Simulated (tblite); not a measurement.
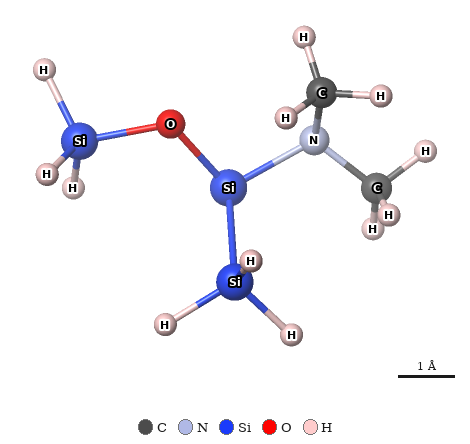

Figure 1. The input geometry (ball-and-stick view, seen at a tilt). Bond lengths as drawn: C–H 1.10 to 1.13 Å, C–N 1.43 to 1.47 Å, H–Si 1.45 to 1.48 Å, N–Si 1.79 Å, O–Si 1.71 to 1.73 Å and Si–Si 2.23 Å.

# Geometry relaxation, with input and output: C$_{2}$H$_{12}$NOSi$_{3}$ (part 1 of 2)

C$_{2}$H$_{12}$NOSi$_{3}$, multiplicity 2, computed with GFN2-xTB geometry optimisation, gas phase (tblite 0.8.0).

It belongs to a series of runs on one base structure; here: H removed from Si.

The program's output:
```
step      E/eV     max force
  0    -615.19299    2.487
  1    -615.45536    1.647
  2    -615.59664    0.829
  3    -615.66502    0.987
  4    -615.76078    0.966
  5    -615.82072    0.664
  6    -615.88565    0.732
  7    -615.93083    0.652
  8    -615.96882    0.650
  9    -616.00173    0.488
 10    -616.03248    0.423
 11    -616.06299    0.404
 12    -616.09484    0.365
 13    -616.11794    0.339
 14    -616.13060    0.225
 15    -616.13941    0.206
 16    -616.14668    0.207
 17    -616.15277    0.196
 18    -616.15910    0.182
 19    -616.16649    0.256
 20    -616.17435    0.283
 21    -616.18166    0.232
 22    -616.18809    0.143
 23    -616.19292    0.121
 24    -616.19643    0.148
 25    -616.19962    0.136
 26    -616.20330    0.180
 27    -616.20796    0.170
 28    -616.21346    0.177
 29    -616.21869    0.156
 30    -616.22281    0.156
 31    -616.22665    0.158
 32    -616.23115    0.152
 33    -616.23590    0.187
 34    -616.24026    0.160
 35    -616.24436    0.163
 36    -616.24877    0.169
 37    -616.25410    0.223
 38    -616.26037    0.224
 39    -616.26621    0.164
 40    -616.27073    0.202
 41    -616.27633    0.204
 42    -616.28421    0.275
 43    -616.29519    0.258
 44    -616.30323    0.238
 45    -616.31159    0.220
 46    -616.31720    0.174
 47    -616.32113    0.203
 48    -616.32445    0.144
 49    -616.32703    0.120
 50    -616.33036    0.197
 51    -616.33345    0.222
 52    -616.33915    0.173
 53    -616.34333    0.145
 54    -616.34611    0.093
 55    -616.34765    0.137
 56    -616.34917    0.104
 57    -616.35059    0.089
 58    -616.35325    0.108
 59    -616.35494    0.112
 60    -616.35753    0.112
 61    -616.35926    0.104
 62    -616.36057    0.079
 63    -616.36188    0.077
 64    -616.36369    0.112
 65    -616.36586    0.134
 66    -616.36763    0.152
 67    -616.36965    0.128
 68    -616.37175    0.100
 69    -616.37478    0.087
 70    -616.37678    0.113
 71    -616.38019    0.139
 72    -616.38307    0.134
 73    -616.38669    0.133
 74    -616.39088    0.166
 75    -616.39241    0.288
 76    -616.39888    0.151
 77    -616.40338    0.142
 78    -616.40869    0.128
 79    -616.41135    0.122
 80    -616.41483    0.122
 81    -616.41815    0.139
 82    -616.42176    0.189
 83    -616.42594    0.161
 84    -616.43013    0.166
 85    -616.43255    0.188
 86    -616.43508    0.140
 87    -616.43671    0.084
 88    -616.43834    0.070
 89    -616.43951    0.067
 90    -616.44058    0.061
 91    -616.44124    0.065
 92    -616.44185    0.057
 93    -616.44283    0.091
 94    -616.44398    0.087
 95    -616.44529    0.085
 96    -616.44616    0.054
 97    -616.44680    0.058
 98    -616.44749    0.063
 99    -616.44855    0.072
100    -616.44969    0.078
101    -616.45075    0.081
102    -616.45175    0.075
103    -616.45296    0.075
104    -616.45472    0.106
105    -616.45688    0.134
106    -616.45893    0.207
107    -616.46177    0.138
108    -616.46451    0.081
109    -616.46607    0.069
110    -616.46739    0.062
111    -616.46823    0.080
112    -616.46893    0.066
113    -616.46948    0.056
114    -616.47058    0.056
115    -616.47112    0.046
116    -616.47151    0.034
117    -616.47164    0.022
118    -616.47174    0.025
119    -616.47186    0.035
120    -616.47203    0.038
121    -616.47218    0.026
122    -616.47231    0.030
123    -616.47243    0.027
124    -616.47257    0.025
125    -616.47276    0.031
126    -616.47296    0.031
127    -616.47314    0.032
128    -616.47330    0.030
129    -616.47346    0.029
130    -616.47366    0.034
131    -616.47388    0.038
132    -616.47411    0.039
133    -616.47432    0.035
134    -616.47451    0.036
135    -616.47472    0.037
136    -616.47499    0.041
137    -616.47536    0.045
138    -616.47579    0.054
139    -616.47646    0.063
140    -616.47729    0.075
141    -616.47814    0.087
142    -616.47882    0.069
143    -616.47935    0.048
144    -616.47986    0.043
145    -616.48042    0.067
146    -616.48100    0.076
147    -616.48158    0.058
148    -616.48214    0.050
149    -616.48277    0.061
150    -616.48326    0.073
151    -616.48372    0.065
152    -616.48402    0.035
153    -616.48422    0.030
154    -616.48436    0.028
155    -616.48449    0.033
156    -616.48467    0.033
157    -616.48487    0.036
158    -616.48507    0.034
159    -616.48523    0.034
160    -616.48537    0.027
161    -616.48552    0.030
162    -616.48569    0.037
163    -616.48589    0.035
164    -616.48612    0.030
165    -616.48632    0.039
166    -616.48650    0.035
167    -616.48669    0.030
168    -616.48687    0.024
169    -616.48700    0.023
170    -616.48708    0.029
171    -616.48715    0.019
172    -616.48723    0.014
173    -616.48730    0.019
174    -616.48735    0.017
175    -616.48744    0.021
176    -616.48760    0.028
177    -616.48776    0.033
178    -616.48794    0.033
179    -616.48809    0.024
180    -616.48825    0.030
181    -616.48849    0.040
182    -616.48876    0.049
183    -616.48915    0.060
184    -616.48956    0.057
185    -616.49012    0.052
186    -616.49048    0.037
187    -616.49093    0.026
188    -616.49140    0.038
189    -616.49149    0.026
190    -616.49160    0.023
191    -616.49168    0.015
192    -616.49174    0.019
193    -616.49180    0.016
194    -616.49185    0.014
195    -616.49188    0.012
196    -616.49192    0.012
197    -616.49196    0.015
198    -616.49202    0.017
199    -616.49209    0.023
200    -616.49215    0.019
201    -616.49220    0.011
202    -616.49223    0.011
203    -616.49225    0.011
204    -616.49226    0.008
```

Trajectory as extended XYZ (Å, eV, eV/Å), 12 of the 205 frames kept, from step=0 to step=204:
```
19
Properties=species:S:1:pos:R:3:forces:R:3 step=0 energy=-615.19299
C    -1.2309   -1.5872    0.2517   -0.4750   0.6300   0.0070
N    -1.1432   -0.6414   -0.8706    1.4420   0.5410   0.4590
C    -2.3013    0.1911   -0.9118   -1.5740  -0.6540   0.1440
Si    0.3796    0.2629   -0.6321    0.0180  -1.7060  -1.0800
Si    0.2210    1.8605    0.9124    0.1620   1.1550   0.5670
O     1.4785   -0.9019    0.0321    1.1570   1.7800  -1.2950
Si    3.1107   -0.5087   -0.2722   -0.8810  -1.1030   0.4690
H    -0.5946   -1.1603    1.0683   -0.7260  -1.1460  -0.1480
H    -0.8801   -2.5539   -0.1270   -0.1460   0.2100   0.5650
H    -2.3014   -1.5855    0.5596    0.8460  -0.5660   0.0630
H    -3.1652   -0.4961   -1.1499    0.4870   0.7190  -0.0200
H    -2.5310    0.5998    0.1050    0.1140   0.2620  -0.6540
H    -2.2741    0.9803   -1.6720    0.2590  -0.2630   0.3690
H    -0.8447    2.8058    0.5456   -0.0060  -0.0960   0.0660
H    -0.0427    1.3758    2.2570   -0.1290   0.0710   0.4240
H     1.4503    2.6716    0.9997   -0.0700  -0.1090   0.0100
H     3.1787    0.4203   -1.3929   -0.0060   0.1230   0.0630
H     3.6899    0.0293    0.9681   -0.2040  -0.0280  -0.1950
H     3.7908   -1.7530   -0.6787   -0.2700   0.1810   0.1850
19
Properties=species:S:1:pos:R:3:forces:R:3 step=19 energy=-616.16649
C    -1.2665   -1.6755    0.3300    0.0580   0.0300  -0.0150
N    -1.1331   -0.5362   -0.5575   -0.0610   0.0040   0.0300
C    -2.3515    0.1594   -0.8802    0.0320   0.0400   0.0470
Si    0.3077    0.4013   -0.7404   -0.1190   0.0210   0.0650
Si    0.2459    1.9898    0.9428    0.0220  -0.1210  -0.0680
O     1.5545   -0.6364   -0.4339    0.0580   0.1380  -0.0240
Si    3.1662   -0.5189   -0.3655    0.0510  -0.0170  -0.0220
H    -0.7209   -1.5105    1.2651   -0.0140  -0.0330  -0.0440
H    -0.8612   -2.5724   -0.1452   -0.0310   0.0080   0.0280
H    -2.3163   -1.8467    0.5776    0.0900   0.0170  -0.0920
H    -3.1317   -0.5280   -1.2185    0.1000   0.0300  -0.0190
H    -2.7348    0.7284   -0.0213   -0.0570  -0.0880   0.0130
H    -2.1264    0.8776   -1.6672   -0.1370  -0.0720  -0.0300
H    -0.8558    2.8958    0.6000    0.0240   0.0530   0.0260
H    -0.0356    1.5169    2.3091    0.0040   0.0750   0.0330
H     1.4995    2.7337    1.0239    0.0460   0.0880   0.0080
H     3.5994    0.4536   -1.3877   -0.0370  -0.1870   0.1710
H     3.5376   -0.0370    0.9718   -0.0460  -0.0270  -0.0950
H     3.6130   -1.8854   -0.6103    0.0190   0.0420  -0.0130
19
Properties=species:S:1:pos:R:3:forces:R:3 step=37 energy=-616.25410
C    -1.2057   -1.6793    0.2575    0.0250   0.0370  -0.0130
N    -1.1491   -0.4640   -0.5353   -0.0740   0.0250   0.0730
C    -2.4480    0.0670   -0.8713    0.0120  -0.0170   0.0230
Si    0.2451    0.5534   -0.6839   -0.1130  -0.0070  -0.0090
Si    0.3071    2.1440    0.9916   -0.0050  -0.2090  -0.0780
O     1.5545   -0.4402   -0.5391   -0.0610   0.0010   0.0400
Si    3.1503   -0.5923   -0.3489   -0.0560   0.0000  -0.0300
H    -0.6841   -1.5592    1.2124    0.0540  -0.0320  -0.1130
H    -0.7630   -2.5174   -0.2874    0.0530   0.0350   0.0570
H    -2.2462   -1.9250    0.4766    0.0670  -0.0090  -0.0130
H    -3.0923   -0.7231   -1.2667    0.0450   0.0230  -0.0690
H    -2.9492    0.4912    0.0106    0.0380   0.0290  -0.0480
H    -2.3555    0.8474   -1.6260    0.0680  -0.0400   0.0990
H    -0.7736    3.0741    0.6678   -0.0630   0.1230  -0.0220
H     0.0857    1.7941    2.4014   -0.0260  -0.0260   0.1100
H     1.5783    2.8609    1.0077    0.0950   0.0800  -0.0700
H     3.8061    0.2739   -1.3303   -0.0090  -0.0010   0.0500
H     3.4636   -0.1988    1.0221    0.0240   0.0680   0.0570
H     3.4661   -1.9973   -0.5661   -0.0730  -0.0790  -0.0460
19
Properties=species:S:1:pos:R:3:forces:R:3 step=56 energy=-616.34917
C    -0.9718   -1.6767    0.1262    0.0010   0.0100  -0.0280
N    -1.1963   -0.3494   -0.4012    0.0260   0.0130  -0.0120
C    -2.5352   -0.0798   -0.8523   -0.0260   0.0200   0.0480
Si    0.0933    0.7828   -0.6057    0.0580  -0.0010   0.0250
Si    0.3519    2.3962    1.0238   -0.0190  -0.1020  -0.0060
O     1.4304   -0.1646   -0.4345    0.0210   0.0420  -0.0270
Si    2.9239   -0.7291   -0.2383   -0.0530  -0.0180  -0.0140
H    -0.3406   -1.6263    1.0123    0.0450   0.0250   0.0210
H    -0.4649   -2.3163   -0.6025   -0.0600  -0.0250  -0.0270
H    -1.9183   -2.1380    0.4038   -0.0390   0.0120  -0.0110
H    -2.9081   -0.8662   -1.5185    0.0610   0.0130   0.0590
H    -3.2200    0.0071    0.0013   -0.0160  -0.0640  -0.0400
H    -2.5563    0.8616   -1.3975    0.0560   0.0130   0.0370
H    -0.6655    3.4270    0.7872    0.0140   0.0220  -0.0390
H     0.3166    2.1855    2.4854    0.0020  -0.0120  -0.0260
H     1.6864    2.9525    0.7656   -0.0460   0.0630   0.0090
H     3.8081   -0.0497   -1.1852   -0.0220   0.0210   0.0080
H     3.3145   -0.4456    1.1455   -0.0110  -0.0270  -0.0170
H     2.8421   -2.1617   -0.5228    0.0070  -0.0040   0.0400
19
Properties=species:S:1:pos:R:3:forces:R:3 step=74 energy=-616.39088
C    -0.8988   -1.6556    0.0858    0.0100  -0.1080  -0.1100
N    -1.1634   -0.2875   -0.2826    0.0930  -0.0380   0.0430
C    -2.4925   -0.1091   -0.7976    0.0310  -0.0210   0.0680
Si    0.1055    0.8567   -0.6024   -0.0460  -0.0150   0.0040
Si    0.3419    2.5106    0.9858   -0.1030  -0.0640   0.0090
O     1.4661   -0.0543   -0.4971   -0.0490   0.0810   0.0370
Si    2.8379   -0.8310   -0.2000    0.1160   0.0140   0.0430
H    -0.0803   -1.7154    0.7948    0.0890   0.1010   0.0540
H    -0.6306   -2.2585   -0.7851    0.0470  -0.0940  -0.1280
H    -1.7842   -2.1115    0.5309   -0.0630   0.1020   0.1090
H    -2.6802   -0.7509   -1.6642   -0.0110  -0.0300  -0.0540
H    -3.2150   -0.3689   -0.0205   -0.1390   0.0440   0.0020
H    -2.6372    0.9223   -1.0962   -0.0100   0.1290   0.0140
H    -0.7137    3.5012    0.7351   -0.0350  -0.0370   0.0150
H     0.3075    2.2522    2.4404    0.0340   0.0650  -0.0770
H     1.6072    3.2028    0.7199    0.0220  -0.0490   0.0290
H     3.8234   -0.2385   -1.0990    0.0490  -0.0400  -0.0260
H     3.2065   -0.6082    1.2022   -0.0460  -0.0010  -0.0110
H     2.5901   -2.2472   -0.4577    0.0090  -0.0410  -0.0200
19
Properties=species:S:1:pos:R:3:forces:R:3 step=93 energy=-616.44283
C    -0.8937   -1.6720    0.0821    0.0510   0.0360  -0.0660
N    -1.0932   -0.3136   -0.3446    0.0330  -0.0010   0.0400
C    -2.4373   -0.0204   -0.7625    0.0020  -0.0410   0.0000
Si    0.1785    0.8191   -0.6787    0.0000  -0.0410   0.0240
Si    0.2116    2.4602    0.9343   -0.0010   0.0100  -0.0540
O     1.5786   -0.0216   -0.5168    0.0110  -0.0160   0.0070
Si    2.9104   -0.8645   -0.1869   -0.0370   0.0210   0.0270
H     0.1064   -1.7704    0.4911    0.0560  -0.0230   0.0160
H    -0.9983   -2.3843   -0.7434   -0.0600  -0.0210  -0.0380
H    -1.6196   -1.9327    0.8582   -0.0230   0.0000   0.0020
H    -2.6669   -0.4535   -1.7445   -0.0060  -0.0100   0.0370
H    -3.1534   -0.4239   -0.0403    0.0150   0.0360   0.0030
H    -2.5659    1.0574   -0.8209   -0.0130   0.0260  -0.0310
H    -0.9380    3.3244    0.6328   -0.0130   0.0070   0.0350
H     0.1574    2.2154    2.3857   -0.0130   0.0200   0.0060
H     1.4212    3.2628    0.7289    0.0060   0.0030  -0.0010
H     3.9602   -0.3577   -1.0656   -0.0080   0.0200   0.0040
H     3.2091   -0.6403    1.2296    0.0100  -0.0050  -0.0060
H     2.6232   -2.2753   -0.4458   -0.0100  -0.0210  -0.0050
```

The GFN2-xTB geometry optimisation behind this (19 atoms in its input) took 1.6 s on one thread of Arm Neoverse V2, with a peak memory of 0.18 GiB. The host was shared with other jobs, which can slow a run.
